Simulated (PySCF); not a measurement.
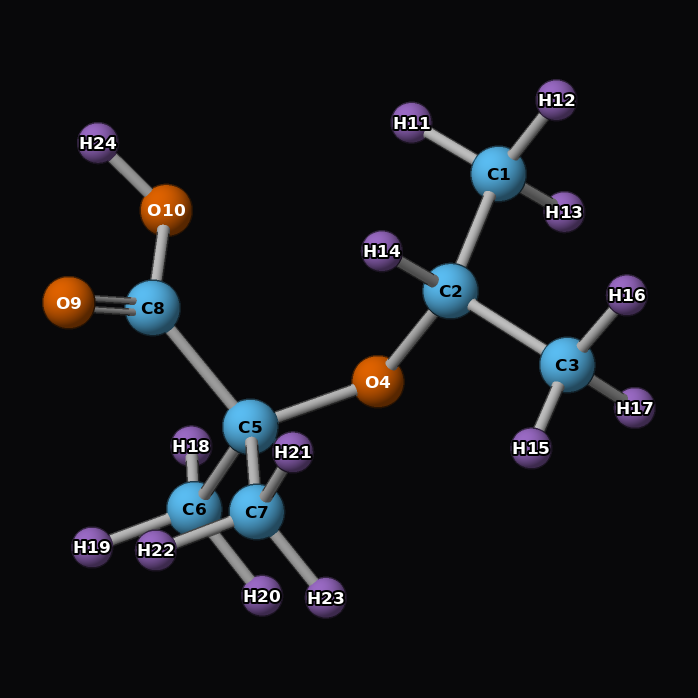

The questions are on isotropic NMR shieldings of the C atoms. The geometry was computed by an optimisation with PBE0-D3(BJ)/def2-SVP. No frequency run is at hand to confirm it as a minimum. Properties computed with GIAO PBE0/pcSseg-1 NMR shielding, non-relativistic, IEF-PCM cyclohexane (PySCF 2.14.0).

Give the isotropic NMR shieldings of the C atoms atom by atom.

| atom | σ (ppm) |
| --- | --- |
| C1 | 160.0 |
| C2 | 113.9 |
| C3 | 158.6 |
| C5 | 105.8 |
| C6 | 154.2 |
| C7 | 160.0 |
| C8 | 1.1 |

Run time: the PBE0/pcSseg-1 NMR shielding run behind this (24 atoms in its input) took 1.7 min (wall time) on one thread of Intel Xeon Platinum 8488C, with a peak memory of 1.2 GiB. The host was shared, so the time is rough.
